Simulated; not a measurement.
**Molecular dynamics, with input and output: AlHClOF (part 1 of 3)**

The run: molecular dynamics of AlHClOF. Method and program: RKS PBE0-D4/def2-mTZVP.

One setting was made poor on purpose. It belongs to a series of runs on one base structure; here: dynamics from the last frame of an earlier run.

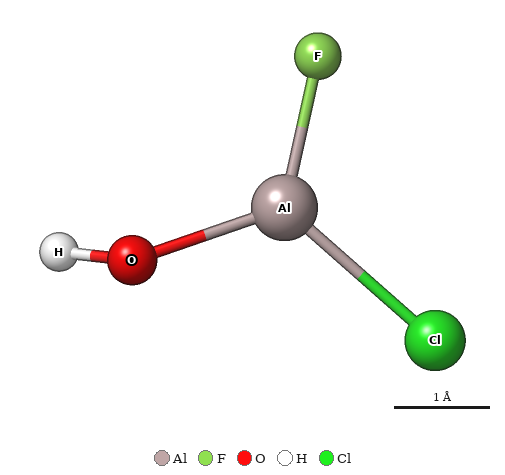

*The input geometry (ball-and-stick view, seen on its broad side). Sticks mark near contacts.*

### Input file
```yaml
crystal:
  periodic: [false, false, false]
  atoms:
    - { symbol: Al, position_ang: [0.114098, -0.134258, 0.369591] }
    - { symbol: F, position_ang: [0.042277, 0.4399, 1.897284] }
    - { symbol: O, position_ang: [1.597231, -0.611263, -0.333748] }
    - { symbol: H, position_ang: [2.193698, -1.321148, -0.109696] }
    - { symbol: Cl, position_ang: [-1.641199, -0.124449, -0.809779] }
basis:
  gaussian: { orbitals: def2-mTZVP }
hamiltonian:
  xc: pbe0
  dispersion: d4
md:
  timestep: 0.5
  n_steps: 150
  ensemble: nvt_langevin
  temperature: 300.0
  initial_velocities: maxwell_boltzmann
  seed: 652956
  friction: 0.5
```

Machine: 1 thread of Arm Neoverse V2, 24 GiB of memory available, shared host.

Run as:
```bash
dft run input.yaml --threads 1 --pin off --max-ram 2048MiB --backend cpu --events-out ev --progress --plain --runs-dir out
```

### Output
```
Engine: dft, aarch64-unknown-linux-gnu
Functional definition: PBE0
  parameter a = 0.25
  parameter kappa = 0.804
  parameter beta = 0.06672455060314922
  exchange = (1 - a)*pbe_x(kappa = kappa, mu = beta*pi^2/3) + a*exact_x
  correlation = pbe_c(beta = beta)
848 factors; integrals over basis functions are off by at most 3.9e-4 eV
mean field evaluation 1: about -23888.2557 eV, gradient 6.8e1 eV
mean field evaluation 2: about -23871.9681 eV, gradient 1.2e2 eV
mean field evaluation 4: about -23895.3009 eV, gradient 6.7e0 eV
mean field evaluation 8: about -23895.3964 eV, gradient 6.4e-2 eV
mean field -23895.39642711 eV, -878.1396218148 hartree, gradient 7.1e-5 eV, S^2 0.000000; 0 other end points of the search recorded, 0 dependent functions left out
the calculation of the forces begins
reference -23895.39645673 eV, -878.1396229034 hartree; 24, 24 occupied and 66, 66 virtual orbitals, 848 factors
md step     0: t =     0.00 fs  T =   240.0 K  F+E_penalty+E_count = -23895.47630221 eV  E_kin = 0.155112 eV  (24 SCF iters)
these checks for a lower state are left out or cut short: starts, cluster_reference, orbital_swaps, neighbouring_geometries, increment
848 factors; integrals over basis functions are off by at most 3.9e-4 eV
mean field evaluation 16: about -23895.3614 eV, gradient 6.0e-1 eV
mean field -23895.39388359 eV, -878.1395283424 hartree, gradient 1.3e-5 eV, S^2 0.000000; 0 other end points of the search recorded, 0 dependent functions left out
the calculation of the forces begins
reference -23895.39391318 eV, -878.1395294296 hartree; 24, 24 occupied and 66, 66 virtual orbitals, 848 factors
md step     1: t =     0.50 fs  T =   204.8 K  F+E_penalty+E_count = -23895.47373239 eV  E_kin = 0.132335 eV  (24 SCF iters)
[... from here on the SCF iterations and repeated set-up lines of each step are left out, up to the last step ...]
md step     2: t =     1.00 fs  T =   179.8 K  F+E_penalty+E_count = -23895.47205190 eV  E_kin = 0.116173 eV  (24 SCF iters)
md step     3: t =     1.50 fs  T =   251.6 K  F+E_penalty+E_count = -23895.47450601 eV  E_kin = 0.162612 eV  (24 SCF iters)
md step     4: t =     2.00 fs  T =   181.6 K  F+E_penalty+E_count = -23895.47623633 eV  E_kin = 0.117381 eV  (25 SCF iters)
md step     5: t =     2.50 fs  T =   227.9 K  F+E_penalty+E_count = -23895.47662168 eV  E_kin = 0.147303 eV  (24 SCF iters)
md step     6: t =     3.00 fs  T =   234.6 K  F+E_penalty+E_count = -23895.47795940 eV  E_kin = 0.151605 eV  (23 SCF iters)
md step     7: t =     3.50 fs  T =   210.0 K  F+E_penalty+E_count = -23895.47798395 eV  E_kin = 0.135724 eV  (24 SCF iters)
md step     8: t =     4.00 fs  T =   188.0 K  F+E_penalty+E_count = -23895.47730877 eV  E_kin = 0.121497 eV  (24 SCF iters)
md step     9: t =     4.50 fs  T =   372.9 K  F+E_penalty+E_count = -23895.47611498 eV  E_kin = 0.240994 eV  (23 SCF iters)
md step    10: t =     5.00 fs  T =   352.4 K  F+E_penalty+E_count = -23895.47473025 eV  E_kin = 0.227776 eV  (23 SCF iters)
md step    11: t =     5.50 fs  T =   205.2 K  F+E_penalty+E_count = -23895.47291880 eV  E_kin = 0.132642 eV  (24 SCF iters)
md step    12: t =     6.00 fs  T =   256.3 K  F+E_penalty+E_count = -23895.47146796 eV  E_kin = 0.165646 eV  (24 SCF iters)
md step    13: t =     6.50 fs  T =   324.4 K  F+E_penalty+E_count = -23895.47140702 eV  E_kin = 0.209633 eV  (24 SCF iters)
md step    14: t =     7.00 fs  T =   434.7 K  F+E_penalty+E_count = -23895.47121015 eV  E_kin = 0.280919 eV  (24 SCF iters)
md step    15: t =     7.50 fs  T =   362.7 K  F+E_penalty+E_count = -23895.47041191 eV  E_kin = 0.234399 eV  (24 SCF iters)
md step    16: t =     8.00 fs  T =   282.6 K  F+E_penalty+E_count = -23895.46989439 eV  E_kin = 0.182636 eV  (24 SCF iters)
md step    17: t =     8.50 fs  T =   205.4 K  F+E_penalty+E_count = -23895.46890967 eV  E_kin = 0.132729 eV  (24 SCF iters)
md step    18: t =     9.00 fs  T =   390.0 K  F+E_penalty+E_count = -23895.46543292 eV  E_kin = 0.252053 eV  (31 SCF iters)
md step    19: t =     9.50 fs  T =   241.6 K  F+E_penalty+E_count = -23895.45985749 eV  E_kin = 0.156115 eV  (26 SCF iters)
md step    20: t =    10.00 fs  T =   218.7 K  F+E_penalty+E_count = -23895.45679876 eV  E_kin = 0.141328 eV  (24 SCF iters)
md step    21: t =    10.50 fs  T =   195.0 K  F+E_penalty+E_count = -23895.45861262 eV  E_kin = 0.126044 eV  (24 SCF iters)
md step    22: t =    11.00 fs  T =   159.8 K  F+E_penalty+E_count = -23895.45817694 eV  E_kin = 0.103253 eV  (24 SCF iters)
md step    23: t =    11.50 fs  T =   197.1 K  F+E_penalty+E_count = -23895.45645422 eV  E_kin = 0.127396 eV  (23 SCF iters)
md step    24: t =    12.00 fs  T =   225.3 K  F+E_penalty+E_count = -23895.45664556 eV  E_kin = 0.145624 eV  (23 SCF iters)
md step    25: t =    12.50 fs  T =   203.8 K  F+E_penalty+E_count = -23895.45787843 eV  E_kin = 0.131744 eV  (24 SCF iters)
md step    26: t =    13.00 fs  T =   195.7 K  F+E_penalty+E_count = -23895.45874888 eV  E_kin = 0.126472 eV  (23 SCF iters)
md step    27: t =    13.50 fs  T =   206.5 K  F+E_penalty+E_count = -23895.45894847 eV  E_kin = 0.133444 eV  (24 SCF iters)
md step    28: t =    14.00 fs  T =   254.8 K  F+E_penalty+E_count = -23895.45830721 eV  E_kin = 0.164673 eV  (23 SCF iters)
md step    29: t =    14.50 fs  T =   408.0 K  F+E_penalty+E_count = -23895.45657524 eV  E_kin = 0.263668 eV  (25 SCF iters)
md step    30: t =    15.00 fs  T =   446.4 K  F+E_penalty+E_count = -23895.45053879 eV  E_kin = 0.288535 eV  (31 SCF iters)
md step    31: t =    15.50 fs  T =   454.8 K  F+E_penalty+E_count = -23895.44099597 eV  E_kin = 0.293930 eV  (24 SCF iters)
md step    32: t =    16.00 fs  T =   512.6 K  F+E_penalty+E_count = -23895.43312609 eV  E_kin = 0.331301 eV  (24 SCF iters)
md step    33: t =    16.50 fs  T =   240.4 K  F+E_penalty+E_count = -23895.42429473 eV  E_kin = 0.155350 eV  (24 SCF iters)
md step    34: t =    17.00 fs  T =   280.9 K  F+E_penalty+E_count = -23895.41765201 eV  E_kin = 0.181546 eV  (24 SCF iters)
md step    35: t =    17.50 fs  T =   295.5 K  F+E_penalty+E_count = -23895.41450112 eV  E_kin = 0.190973 eV  (23 SCF iters)
md step    36: t =    18.00 fs  T =   355.2 K  F+E_penalty+E_count = -23895.41594033 eV  E_kin = 0.229539 eV  (23 SCF iters)
md step    37: t =    18.50 fs  T =   359.7 K  F+E_penalty+E_count = -23895.42683851 eV  E_kin = 0.232466 eV  (23 SCF iters)
md step    38: t =    19.00 fs  T =   246.9 K  F+E_penalty+E_count = -23895.43950118 eV  E_kin = 0.159595 eV  (31 SCF iters)
md step    39: t =    19.50 fs  T =   393.5 K  F+E_penalty+E_count = -23895.44852946 eV  E_kin = 0.254343 eV  (31 SCF iters)
md step    40: t =    20.00 fs  T =   295.5 K  F+E_penalty+E_count = -23895.45194411 eV  E_kin = 0.191005 eV  (25 SCF iters)
md step    41: t =    20.50 fs  T =   151.6 K  F+E_penalty+E_count = -23895.44564365 eV  E_kin = 0.097950 eV  (31 SCF iters)
md step    42: t =    21.00 fs  T =   190.9 K  F+E_penalty+E_count = -23895.43482752 eV  E_kin = 0.123355 eV  (24 SCF iters)
md step    43: t =    21.50 fs  T =   119.8 K  F+E_penalty+E_count = -23895.42714265 eV  E_kin = 0.077428 eV  (24 SCF iters)
md step    44: t =    22.00 fs  T =   126.0 K  F+E_penalty+E_count = -23895.42660064 eV  E_kin = 0.081442 eV  (23 SCF iters)
md step    45: t =    22.50 fs  T =   227.9 K  F+E_penalty+E_count = -23895.42236063 eV  E_kin = 0.147316 eV  (24 SCF iters)
md step    46: t =    23.00 fs  T =   275.7 K  F+E_penalty+E_count = -23895.41843173 eV  E_kin = 0.178177 eV  (23 SCF iters)
md step    47: t =    23.50 fs  T =   169.9 K  F+E_penalty+E_count = -23895.42896353 eV  E_kin = 0.109795 eV  (24 SCF iters)
md step    48: t =    24.00 fs  T =   172.5 K  F+E_penalty+E_count = -23895.44462917 eV  E_kin = 0.111508 eV  (31 SCF iters)
md step    49: t =    24.50 fs  T =   129.0 K  F+E_penalty+E_count = -23895.45255491 eV  E_kin = 0.083373 eV  (24 SCF iters)
md step    50: t =    25.00 fs  T =   156.3 K  F+E_penalty+E_count = -23895.45720354 eV  E_kin = 0.101028 eV  (24 SCF iters)
md step    51: t =    25.50 fs  T =   223.4 K  F+E_penalty+E_count = -23895.46156947 eV  E_kin = 0.144363 eV  (24 SCF iters)
md step    52: t =    26.00 fs  T =   269.0 K  F+E_penalty+E_count = -23895.45749744 eV  E_kin = 0.173830 eV  (31 SCF iters)
md step    53: t =    26.50 fs  T =   306.1 K  F+E_penalty+E_count = -23895.43511149 eV  E_kin = 0.197810 eV  (31 SCF iters)
md step    54: t =    27.00 fs  T =   219.5 K  F+E_penalty+E_count = -23895.40854203 eV  E_kin = 0.141865 eV  (31 SCF iters)
md step    55: t =    27.50 fs  T =   117.7 K  F+E_penalty+E_count = -23895.40260653 eV  E_kin = 0.076080 eV  (24 SCF iters)
md step    56: t =    28.00 fs  T =   333.9 K  F+E_penalty+E_count = -23895.40238297 eV  E_kin = 0.215826 eV  (23 SCF iters)
md step    57: t =    28.50 fs  T =   292.5 K  F+E_penalty+E_count = -23895.40979774 eV  E_kin = 0.189020 eV  (31 SCF iters)
md step    58: t =    29.00 fs  T =   381.5 K  F+E_penalty+E_count = -23895.42662471 eV  E_kin = 0.246555 eV  (31 SCF iters)
md step    59: t =    29.50 fs  T =   498.1 K  F+E_penalty+E_count = -23895.43212446 eV  E_kin = 0.321894 eV  (25 SCF iters)
md step    60: t =    30.00 fs  T =   156.6 K  F+E_penalty+E_count = -23895.44023198 eV  E_kin = 0.101182 eV  (24 SCF iters)
md step    61: t =    30.50 fs  T =   234.5 K  F+E_penalty+E_count = -23895.44636013 eV  E_kin = 0.151546 eV  (24 SCF iters)
md step    62: t =    31.00 fs  T =   235.7 K  F+E_penalty+E_count = -23895.44994793 eV  E_kin = 0.152336 eV  (24 SCF iters)
md step    63: t =    31.50 fs  T =   302.0 K  F+E_penalty+E_count = -23895.45296166 eV  E_kin = 0.195188 eV  (31 SCF iters)
md step    64: t =    32.00 fs  T =   296.9 K  F+E_penalty+E_count = -23895.45115764 eV  E_kin = 0.191893 eV  (24 SCF iters)
md step    65: t =    32.50 fs  T =   325.0 K  F+E_penalty+E_count = -23895.44446961 eV  E_kin = 0.210022 eV  (31 SCF iters)
md step    66: t =    33.00 fs  T =   302.3 K  F+E_penalty+E_count = -23895.43214916 eV  E_kin = 0.195395 eV  (31 SCF iters)
md step    67: t =    33.50 fs  T =   247.6 K  F+E_penalty+E_count = -23895.42123841 eV  E_kin = 0.159993 eV  (24 SCF iters)
md step    68: t =    34.00 fs  T =   489.9 K  F+E_penalty+E_count = -23895.41574122 eV  E_kin = 0.316601 eV  (25 SCF iters)
md step    69: t =    34.50 fs  T =   292.4 K  F+E_penalty+E_count = -23895.41984032 eV  E_kin = 0.188993 eV  (24 SCF iters)
md step    70: t =    35.00 fs  T =   332.2 K  F+E_penalty+E_count = -23895.42694668 eV  E_kin = 0.214714 eV  (23 SCF iters)
md step    71: t =    35.50 fs  T =   414.4 K  F+E_penalty+E_count = -23895.43155166 eV  E_kin = 0.267819 eV  (24 SCF iters)
md step    72: t =    36.00 fs  T =   384.6 K  F+E_penalty+E_count = -23895.43324800 eV  E_kin = 0.248567 eV  (31 SCF iters)
md step    73: t =    36.50 fs  T =   318.2 K  F+E_penalty+E_count = -23895.43063240 eV  E_kin = 0.205664 eV  (23 SCF iters)
md step    74: t =    37.00 fs  T =   295.5 K  F+E_penalty+E_count = -23895.42553478 eV  E_kin = 0.190997 eV  (24 SCF iters)
md step    75: t =    37.50 fs  T =   358.7 K  F+E_penalty+E_count = -23895.41997354 eV  E_kin = 0.231811 eV  (24 SCF iters)
md step    76: t =    38.00 fs  T =   361.1 K  F+E_penalty+E_count = -23895.42112149 eV  E_kin = 0.233348 eV  (24 SCF iters)
md step    77: t =    38.50 fs  T =   318.3 K  F+E_penalty+E_count = -23895.42295294 eV  E_kin = 0.205716 eV  (31 SCF iters)
md step    78: t =    39.00 fs  T =   341.3 K  F+E_penalty+E_count = -23895.42091985 eV  E_kin = 0.220563 eV  (31 SCF iters)
md step    79: t =    39.50 fs  T =   220.1 K  F+E_penalty+E_count = -23895.41748930 eV  E_kin = 0.142270 eV  (26 SCF iters)
md step    80: t =    40.00 fs  T =   350.8 K  F+E_penalty+E_count = -23895.41418910 eV  E_kin = 0.226730 eV  (23 SCF iters)
md step    81: t =    40.50 fs  T =   330.4 K  F+E_penalty+E_count = -23895.41490816 eV  E_kin = 0.213552 eV  (23 SCF iters)
md step    82: t =    41.00 fs  T =   332.8 K  F+E_penalty+E_count = -23895.41915925 eV  E_kin = 0.215115 eV  (23 SCF iters)
md step    83: t =    41.50 fs  T =   297.2 K  F+E_penalty+E_count = -23895.42126230 eV  E_kin = 0.192059 eV  (23 SCF iters)
md step    84: t =    42.00 fs  T =   217.1 K  F+E_penalty+E_count = -23895.42175387 eV  E_kin = 0.140308 eV  (25 SCF iters)
md step    85: t =    42.50 fs  T =   473.2 K  F+E_penalty+E_count = -23895.42399010 eV  E_kin = 0.305859 eV  (24 SCF iters)
md step    86: t =    43.00 fs  T =   557.4 K  F+E_penalty+E_count = -23895.42632142 eV  E_kin = 0.360238 eV  (31 SCF iters)
md step    87: t =    43.50 fs  T =   447.3 K  F+E_penalty+E_count = -23895.42598789 eV  E_kin = 0.289093 eV  (31 SCF iters, 3 dispersion substeps)
md step    88: t =    44.00 fs  T =   364.3 K  F+E_penalty+E_count = -23895.42456264 eV  E_kin = 0.235425 eV  (24 SCF iters, 3 dispersion substeps)
md step    89: t =    44.50 fs  T =   323.5 K  F+E_penalty+E_count = -23895.42699063 eV  E_kin = 0.209095 eV  (23 SCF iters, 3 dispersion substeps)
md step    90: t =    45.00 fs  T =   302.9 K  F+E_penalty+E_count = -23895.43208327 eV  E_kin = 0.195792 eV  (24 SCF iters, 3 dispersion substeps)
md step    91: t =    45.50 fs  T =   335.3 K  F+E_penalty+E_count = -23895.43775123 eV  E_kin = 0.216718 eV  (23 SCF iters, 3 dispersion substeps)
md step    92: t =    46.00 fs  T =   324.6 K  F+E_penalty+E_count = -23895.43825378 eV  E_kin = 0.209818 eV  (31 SCF iters, 3 dispersion substeps)
md step    93: t =    46.50 fs  T =   288.2 K  F+E_penalty+E_count = -23895.43307825 eV  E_kin = 0.186242 eV  (31 SCF iters, 3 dispersion substeps)
md step    94: t =    47.00 fs  T =   359.0 K  F+E_penalty+E_count = -23895.42746404 eV  E_kin = 0.232046 eV  (23 SCF iters, 3 dispersion substeps)
md step    95: t =    47.50 fs  T =   269.3 K  F+E_penalty+E_count = -23895.42864979 eV  E_kin = 0.174046 eV  (23 SCF iters, 3 dispersion substeps)
md step    96: t =    48.00 fs  T =   491.6 K  F+E_penalty+E_count = -23895.43982022 eV  E_kin = 0.317727 eV  (31 SCF iters, 3 dispersion substeps)
md step    97: t =    48.50 fs  T =   428.6 K  F+E_penalty+E_count = -23895.44643882 eV  E_kin = 0.277027 eV  (31 SCF iters, 3 dispersion substeps)
md step    98: t =    49.00 fs  T =   379.6 K  F+E_penalty+E_count = -23895.44205638 eV  E_kin = 0.245364 eV  (31 SCF iters, 3 dispersion substeps)
md step    99: t =    49.50 fs  T =   472.3 K  F+E_penalty+E_count = -23895.42691462 eV  E_kin = 0.305243 eV  (25 SCF iters, 3 dispersion substeps)
md step   100: t =    50.00 fs  T =   258.7 K  F+E_penalty+E_count = -23895.41445545 eV  E_kin = 0.167226 eV  (31 SCF iters, 3 dispersion substeps)
md step   101: t =    50.50 fs  T =   393.9 K  F+E_penalty+E_count = -23895.41574014 eV  E_kin = 0.254581 eV  (24 SCF iters, 3 dispersion substeps)
md step   102: t =    51.00 fs  T =   559.3 K  F+E_penalty+E_count = -23895.41881675 eV  E_kin = 0.361502 eV  (24 SCF iters, 3 dispersion substeps)
md step   103: t =    51.50 fs  T =   461.3 K  F+E_penalty+E_count = -23895.41857409 eV  E_kin = 0.298135 eV  (31 SCF iters, 3 dispersion substeps)
md step   104: t =    52.00 fs  T =   377.5 K  F+E_penalty+E_count = -23895.41664527 eV  E_kin = 0.243994 eV  (31 SCF iters, 3 dispersion substeps)
md step   105: t =    52.50 fs  T =   419.2 K  F+E_penalty+E_count = -23895.41172420 eV  E_kin = 0.270951 eV  (24 SCF iters, 3 dispersion substeps)
md step   106: t =    53.00 fs  T =   377.4 K  F+E_penalty+E_count = -23895.40199355 eV  E_kin = 0.243924 eV  (31 SCF iters, 3 dispersion substeps)
md step   107: t =    53.50 fs  T =   193.4 K  F+E_penalty+E_count = -23895.39430475 eV  E_kin = 0.125011 eV  (31 SCF iters, 3 dispersion substeps)
md step   108: t =    54.00 fs  T =   113.2 K  F+E_penalty+E_count = -23895.39048468 eV  E_kin = 0.073185 eV  (24 SCF iters, 3 dispersion substeps)
md step   109: t =    54.50 fs  T =   212.2 K  F+E_penalty+E_count = -23895.38057526 eV  E_kin = 0.137113 eV  (24 SCF iters, 3 dispersion substeps)
md step   110: t =    55.00 fs  T =   309.3 K  F+E_penalty+E_count = -23895.36662457 eV  E_kin = 0.199889 eV  (23 SCF iters, 3 dispersion substeps)
md step   111: t =    55.50 fs  T =   258.1 K  F+E_penalty+E_count = -23895.37409239 eV  E_kin = 0.166824 eV  (23 SCF iters, 3 dispersion substeps)
md step   112: t =    56.00 fs  T =   420.8 K  F+E_penalty+E_count = -23895.39680389 eV  E_kin = 0.271938 eV  (31 SCF iters, 3 dispersion substeps)
md step   113: t =    56.50 fs  T =   438.7 K  F+E_penalty+E_count = -23895.41508792 eV  E_kin = 0.283521 eV  (31 SCF iters, 3 dispersion substeps)
md step   114: t =    57.00 fs  T =   508.3 K  F+E_penalty+E_count = -23895.42348348 eV  E_kin = 0.328516 eV  (31 SCF iters, 3 dispersion substeps)
md step   115: t =    57.50 fs  T =   463.0 K  F+E_penalty+E_count = -23895.42113070 eV  E_kin = 0.299268 eV  (31 SCF iters, 3 dispersion substeps)
md step   116: t =    58.00 fs  T =   410.2 K  F+E_penalty+E_count = -23895.41556533 eV  E_kin = 0.265144 eV  (24 SCF iters, 3 dispersion substeps)
md step   117: t =    58.50 fs  T =   459.8 K  F+E_penalty+E_count = -23895.41129043 eV  E_kin = 0.297197 eV  (24 SCF iters, 3 dispersion substeps)
md step   118: t =    59.00 fs  T =   380.5 K  F+E_penalty+E_count = -23895.41369749 eV  E_kin = 0.245886 eV  (25 SCF iters, 3 dispersion substeps)
md step   119: t =    59.50 fs  T =   600.1 K  F+E_penalty+E_count = -23895.41820430 eV  E_kin = 0.387871 eV  (31 SCF iters, 3 dispersion substeps)
md step   120: t =    60.00 fs  T =   422.7 K  F+E_penalty+E_count = -23895.41728303 eV  E_kin = 0.273166 eV  (31 SCF iters, 3 dispersion substeps)
md step   121: t =    60.50 fs  T =   478.1 K  F+E_penalty+E_count = -23895.41772277 eV  E_kin = 0.308995 eV  (24 SCF iters, 3 dispersion substeps)
md step   122: t =    61.00 fs  T =   496.5 K  F+E_penalty+E_count = -23895.42439774 eV  E_kin = 0.320864 eV  (25 SCF iters, 3 dispersion substeps)
md step   123: t =    61.50 fs  T =   412.0 K  F+E_penalty+E_count = -23895.43123640 eV  E_kin = 0.266253 eV  (24 SCF iters, 3 dispersion substeps)
md step   124: t =    62.00 fs  T =   367.1 K  F+E_penalty+E_count = -23895.43460584 eV  E_kin = 0.237246 eV  (31 SCF iters, 3 dispersion substeps)
md step   125: t =    62.50 fs  T =   376.9 K  F+E_penalty+E_count = -23895.43759236 eV  E_kin = 0.243592 eV  (24 SCF iters, 3 dispersion substeps)
md step   126: t =    63.00 fs  T =   447.6 K  F+E_penalty+E_count = -23895.44119032 eV  E_kin = 0.289314 eV  (31 SCF iters, 3 dispersion substeps)
md step   127: t =    63.50 fs  T =   363.3 K  F+E_penalty+E_count = -23895.44246418 eV  E_kin = 0.234825 eV  (31 SCF iters, 3 dispersion substeps)
md step   128: t =    64.00 fs  T =   608.0 K  F+E_penalty+E_count = -23895.43964287 eV  E_kin = 0.392982 eV  (31 SCF iters, 3 dispersion substeps)
md step   129: t =    64.50 fs  T =   374.4 K  F+E_penalty+E_count = -23895.42664650 eV  E_kin = 0.241967 eV  (31 SCF iters, 3 dispersion substeps)
md step   130: t =    65.00 fs  T =   271.3 K  F+E_penalty+E_count = -23895.40909618 eV  E_kin = 0.175337 eV  (31 SCF iters, 3 dispersion substeps)
md step   131: t =    65.50 fs  T =   329.7 K  F+E_penalty+E_count = -23895.39632369 eV  E_kin = 0.213102 eV  (24 SCF iters, 3 dispersion substeps)
md step   132: t =    66.00 fs  T =   410.5 K  F+E_penalty+E_count = -23895.40259078 eV  E_kin = 0.265284 eV  (24 SCF iters, 3 dispersion substeps)
md step   133: t =    66.50 fs  T =   333.3 K  F+E_penalty+E_count = -23895.41186509 eV  E_kin = 0.215402 eV  (24 SCF iters, 3 dispersion substeps)
md step   134: t =    67.00 fs  T =   403.2 K  F+E_penalty+E_count = -23895.41304376 eV  E_kin = 0.260568 eV  (24 SCF iters, 3 dispersion substeps)
md step   135: t =    67.50 fs  T =   377.7 K  F+E_penalty+E_count = -23895.40453202 eV  E_kin = 0.244115 eV  (23 SCF iters, 3 dispersion substeps)
md step   136: t =    68.00 fs  T =   594.5 K  F+E_penalty+E_count = -23895.40323004 eV  E_kin = 0.384242 eV  (23 SCF iters, 3 dispersion substeps)
md step   137: t =    68.50 fs  T =   308.0 K  F+E_penalty+E_count = -23895.42018077 eV  E_kin = 0.199071 eV  (25 SCF iters, 3 dispersion substeps)
md step   138: t =    69.00 fs  T =   439.4 K  F+E_penalty+E_count = -23895.44081144 eV  E_kin = 0.283991 eV  (31 SCF iters, 3 dispersion substeps)
md step   139: t =    69.50 fs  T =   449.2 K  F+E_penalty+E_count = -23895.45464076 eV  E_kin = 0.290327 eV  (31 SCF iters, 3 dispersion substeps)
md step   140: t =    70.00 fs  T =   424.8 K  F+E_penalty+E_count = -23895.45345280 eV  E_kin = 0.274537 eV  (31 SCF iters, 3 dispersion substeps)
md step   141: t =    70.50 fs  T =   443.8 K  F+E_penalty+E_count = -23895.44034946 eV  E_kin = 0.286835 eV  (31 SCF iters, 3 dispersion substeps)
```

The PBE0-D4/def2-mTZVP dynamics run behind this (5 atoms in its input) needed 7 min on one thread of Arm Neoverse V2. The machine was shared, and the program was a development build.
